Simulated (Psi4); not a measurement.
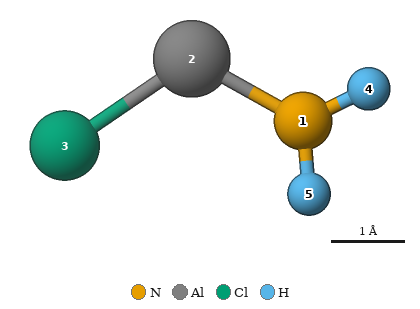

*The structure (ball-and-stick view, seen on its broad side; atoms are numbered from 1 in the order of the input). Sticks mark near contacts.*

Bond lengths as drawn: Al–Cl 2.12 Å, Al–N 1.76 Å and H–N 1.01 Å.

Run report: AlNH2Cl, single-point calculation (part 1 of 2)

System: AlNH2Cl, multiplicity 4, SMILES [NH2][Al][Cl].
Method: OMP2/aug-cc-pVDZ, UHF (Psi4 1.11).

The run did not end well. The geometry is that of the parent species in another charge or spin state. The geometry comes from this level: PBE0-D4/def2-TZVP.

## The input (job.py)
```python
import psi4

psi4.set_memory('2200 MB')
psi4.set_num_threads(1)
psi4.core.set_output_file('alclh2n.out', False)

molecule = psi4.geometry("""
0 4
N     -0.549400     0.461700    -0.232000
Al     0.402600    -0.291600     1.049100
Cl     1.907000    -1.649700     0.440800
H     -1.293600     1.123300    -0.083500
H     -0.416600     0.282700    -1.215900
symmetry c1
""")

psi4.set_options({
    'basis': 'aug-cc-pVDZ',
    'reference': 'uhf',
    'puream': True,
    'e_convergence': 1e-09,
    'd_convergence': 1e-08,
    'scf_type': 'pk',
    'num_frozen_docc': 11,
    'maxiter': 100,
})

e_tot, wfn = psi4.energy('omp2', return_wfn=True)
print(f'omp2 energy: {e_tot:.10f} Eh')
```

Machine: 1 thread of Intel Xeon @ 2.50GHz (Skylake/Cascade Lake), 32 GiB of memory available, shared host.

Launched with:
```bash
python job.py
```

## Log
```
=> Loading Basis Set <=

    Name: AUG-CC-PVDZ
    Role: ORBITAL
    Keyword: BASIS

         ---------------------------------------------------------
                                   SCF
                              UHF Reference
                        1 Threads,   2098 MiB Core
         ---------------------------------------------------------

  ==> Geometry <==

    Molecular point group: c1
    Full point group: C1

    Geometry (in Angstrom), charge = 0, multiplicity = 4:

       Center              X                  Y                   Z               Mass
    ------------   -----------------  -----------------  -----------------  -----------------
         N           -1.423226745413     1.201399449377    -0.734279924263    14.003074004430
         AL          -0.471226745413     0.448099449377     0.546820075737    26.981538530000
         CL           1.033173254587    -0.910000550623    -0.061479924263    34.968852682000
         H           -2.167426745413     1.862999449377    -0.585779924263     1.007825032230
         H           -1.290426745413     1.022399449377    -1.718179924263     1.007825032230

  Running in c1 symmetry.

  Rotational constants: A =      0.93283  B =      0.12195  C =      0.10785 [cm^-1]
  Rotational constants: A =  27965.66062  B =   3655.97428  C =   3233.28432 [MHz]
  Nuclear repulsion =  119.524169334353630

  Charge       = 0
  Multiplicity = 4
  Electrons    = 39
  Nalpha       = 21
  Nbeta        = 18

  ==> Algorithm <==

  SCF Algorithm Type is PK.
  DIIS enabled.
  MOM disabled.
  Fractional occupation disabled.
  Guess Type is SAD.
  Energy threshold   = 1.00e-09
  Density threshold  = 1.00e-08
  Integral threshold = 1.00e-12

  ==> Primary Basis <==

  Basis Set: AUG-CC-PVDZ
    Blend: AUG-CC-PVDZ
    Number of shells: 41
    Number of basis functions: 95
    Number of Cartesian functions: 101
    Spherical Harmonics?: true
    Max angular momentum: 2

  ==> Integral Setup <==

  Using in-core PK algorithm.
   Calculation information:
      Number of atoms:                   5
      Number of AO shells:              41
      Number of primitives:            145
      Number of atomic orbitals:       101
      Number of basis functions:        95

      Integral cutoff                 1.00e-12
      Number of threads:                 1

  Performing in-core PK
  Using 20798160 doubles for integral storage.
  We computed 368167 shell quartets total.
  Whereas there are 371091 unique shell quartets.

  ==> DiskJK: Disk-Based J/K Matrices <==

    J tasked:                  Yes
    K tasked:                  Yes
    wK tasked:                  No
    Memory [MiB]:             1573
    Schwarz Cutoff:          1E-12

  Minimum eigenvalue in the overlap matrix is 4.1679796836E-04.
  Reciprocal condition number of the overlap matrix is 5.3773574494E-05.
    Using symmetric orthogonalization.

  ==> Pre-Iterations <==

  SCF Guess: Superposition of Atomic Densities via on-the-fly atomic UHF (no occupation information).

   -------------------------
    Irrep   Nso     Nmo
   -------------------------
     A         95      95
   -------------------------
    Total      95      95
   -------------------------

  ==> Iterations <==

                        Total Energy        Delta E     RMS |[F,P]|

   @UHF iter SAD:  -756.30576488710994   -7.56306e+02   0.00000e+00
   @UHF iter   1:  -756.73449252256682   -4.28728e-01   5.78678e-03 ADIIS/DIIS
   @UHF iter   2:  -756.77934023467503   -4.48477e-02   5.57964e-03 ADIIS/DIIS
   @UHF iter   3:  -756.91066823563176   -1.31328e-01   7.41168e-04 ADIIS/DIIS
   @UHF iter   4:  -756.93022658780569   -1.95584e-02   9.31177e-04 ADIIS/DIIS
   @UHF iter   5:  -756.94064813255716   -1.04215e-02   9.27297e-04 ADIIS/DIIS
   @UHF iter   6:  -756.93490941402547    5.73872e-03   8.91713e-04 ADIIS/DIIS
   @UHF iter   7:  -756.89443498079811    4.04744e-02   8.97769e-04 ADIIS/DIIS
   @UHF iter   8:  -756.89159877205725    2.83621e-03   1.09725e-03 ADIIS/DIIS
   @UHF iter   9:  -756.89408197312548   -2.48320e-03   9.15499e-04 ADIIS/DIIS
   @UHF iter  10:  -756.89845837245230   -4.37640e-03   5.31452e-04 ADIIS/DIIS
   @UHF iter  11:  -756.89866099721814   -2.02625e-04   5.15927e-04 ADIIS/DIIS
   @UHF iter  12:  -756.90008817782336   -1.42718e-03   2.95219e-04 ADIIS/DIIS
   @UHF iter  13:  -756.90064323525201   -5.55057e-04   1.57417e-04 ADIIS/DIIS
   @UHF iter  14:  -756.90073841633011   -9.51811e-05   1.02747e-04 ADIIS/DIIS
   @UHF iter  15:  -756.90076403047556   -2.56141e-05   6.82976e-05 DIIS
   @UHF iter  16:  -756.90079958278852   -3.55523e-05   4.77389e-06 DIIS
   @UHF iter  17:  -756.90080027137913   -6.88591e-07   2.53355e-06 DIIS
   @UHF iter  18:  -756.90080002981676    2.41562e-07   7.94608e-07 DIIS
   @UHF iter  19:  -756.90080000297826    2.68385e-08   1.85002e-07 DIIS
   @UHF iter  20:  -756.90080000270859    2.69665e-10   1.40036e-07 DIIS
   @UHF iter  21:  -756.90080000189448    8.14111e-10   3.61214e-08 DIIS
   @UHF iter  22:  -756.90080000191119   -1.67120e-11   2.34345e-08 DIIS
   @UHF iter  23:  -756.90080000193268   -2.14868e-11   2.19840e-08 DIIS
   @UHF iter  24:  -756.90080000197520   -4.25189e-11   2.08324e-08 DIIS
   @UHF iter  25:  -756.90080000211958   -1.44382e-10   1.72683e-08 DIIS
   @UHF iter  26:  -756.90080000231308   -1.93495e-10   1.09709e-08 DIIS
   @UHF iter  27:  -756.90080000237094   -5.78666e-11   7.30804e-09 DIIS
  Energy and wave function converged.

  ==> Post-Iterations <==

   @Spin Contamination Metric:   2.624014219E-02
   @S^2 Expected:                3.750000000E+00
   @S^2 Observed:                3.776240142E+00
   @S   Expected:                1.500000000E+00
   @S   Observed:                1.500000000E+00

    Orbital Energies [Eh]
    ---------------------

    Alpha Occupied:

       1A   -104.961082     2A    -58.478134     3A    -15.561993
       4A    -10.688056     5A     -8.171374     6A     -8.150300
       7A     -8.147848     8A     -4.896511     9A     -3.210571
      10A     -3.209592    11A     -3.207863    12A     -1.232058
      13A     -1.148251    14A     -0.672827    15A     -0.661080
      16A     -0.652811    17A     -0.596539    18A     -0.577843
      19A     -0.462097    20A     -0.325343    21A     -0.181717

    Alpha Virtual:

      22A      0.028893    23A      0.032475    24A      0.047963
      25A      0.048266    26A      0.070475    27A      0.077595
      28A      0.109636    29A      0.128077    30A      0.132077
      31A      0.132710    32A      0.144648    33A      0.167474
      34A      0.186470    35A      0.187800    36A      0.203994
      37A      0.207582    38A      0.216523    39A      0.243869
      40A      0.253087    41A      0.259514    42A      0.291937
      43A      0.345000    44A      0.369925    45A      0.376436
      46A      0.390162    47A      0.409440    48A      0.414972
      49A      0.423091    50A      0.443337    51A      0.453683
      52A      0.473691    53A      0.501619    54A      0.518068
      55A      0.542595    56A      0.567402    57A      0.590763
      58A      0.603266    59A      0.640109    60A      0.646131
      61A      0.678143    62A      0.700902    63A      0.760335
      64A      0.822483    65A      0.850369    66A      0.895789
      67A      0.910214    68A      0.922131    69A      0.935851
      70A      0.969542    71A      1.062018    72A      1.100757
      73A      1.257288    74A      1.281759    75A      1.321944
      76A      1.327145    77A      1.369684    78A      1.398484
      79A      1.416718    80A      1.434099    81A      1.536086
      82A      1.937015    83A      2.015326    84A      2.054993
      85A      2.097321    86A      2.202840    87A      2.252604
      88A      2.419332    89A      2.452951    90A      2.541324
      91A      2.664304    92A      2.758427    93A      2.822858
      94A      3.293237    95A      3.515607

    Beta Occupied:

       1A   -104.949393     2A    -58.470564     3A    -15.546276
       4A    -10.675759     5A     -8.142428     6A     -8.140975
       7A     -8.124558     8A     -4.882561     9A     -3.203507
      10A     -3.196849    11A     -3.192336    12A     -1.119396
      13A     -1.100262    14A     -0.656072    15A     -0.622405
      16A     -0.566015    17A     -0.549050    18A     -0.335881

    Beta Virtual:

      19A     -0.141376    20A      0.025499    21A      0.034443
      22A      0.037268    23A      0.045477    24A      0.071101
      25A      0.073587    26A      0.105368    27A      0.121349
      28A      0.141838    29A      0.145472    30A      0.162186
      31A      0.165813    32A      0.167909    33A      0.193026
      34A      0.194493    35A      0.201500    36A      0.214735
      37A      0.221246    38A      0.235835    39A      0.254529
      40A      0.268231    41A      0.284745    42A      0.327301
      43A      0.351394    44A      0.401543    45A      0.410707
      46A      0.414678    47A      0.440482    48A      0.444888
      49A      0.458116    50A      0.476510    51A      0.492036
      52A      0.505361    53A      0.534243    54A      0.541301
      55A      0.568578    56A      0.615299    57A      0.624154
      58A      0.625749    59A      0.654591    60A      0.695956
      61A      0.697939    62A      0.727338    63A      0.782732
      64A      0.845886    65A      0.907303    66A      0.909467
      67A      0.931535    68A      0.953155    69A      0.955940
      70A      0.994181    71A      1.075276    72A      1.113363
      73A      1.274408    74A      1.336016    75A      1.365756
      76A      1.378387    77A      1.415670    78A      1.421207
      79A      1.432018    80A      1.446856    81A      1.560852
      82A      1.942730    83A      2.020802    84A      2.056160
      85A      2.110738    86A      2.206972    87A      2.261820
      88A      2.433326    89A      2.459255    90A      2.558530
      91A      2.693084    92A      2.784387    93A      2.835883
      94A      3.303939    95A      3.522408

    Final Occupation by Irrep:
              A
    DOCC [    18 ]
    SOCC [     3 ]
    NA   [    21 ]
    NB   [    18 ]

  @UHF Final Energy:  -756.90080000237094

   => Energetics <=

    Nuclear Repulsion Energy =            119.5241693343536298
    One-Electron Energy =               -1284.1817615732329614
    Two-Electron Energy =                 407.7567922365083746
    Total Energy =                       -756.9008000023709428

  UHF NO Occupations:
  HONO-2 :   19  A 1.0000000
  HONO-1 :   20  A 1.0000000
  HONO-0 :   21  A 1.0000000
  LUNO+0 :   22  A 0.0090403
  LUNO+1 :   23  A 0.0027801
  LUNO+2 :   24  A 0.0006636
  LUNO+3 :   25  A 0.0002672

Computation Completed

Properties will be evaluated at   0.000000,   0.000000,   0.000000 [a0]

Properties computed using the SCF density matrix

 Multipole Moments:

 ------------------------------------------------------------------------------------
     Multipole            Electronic (a.u.)      Nuclear  (a.u.)        Total (a.u.)
 ------------------------------------------------------------------------------------
```

Run time: the Psi4 run behind this (5 atoms in its input) lasted 2.1 min of wall time on one thread of Intel Xeon Platinum 8259CL (Skylake/Cascade Lake). The machine was shared with other jobs, which can slow a run.
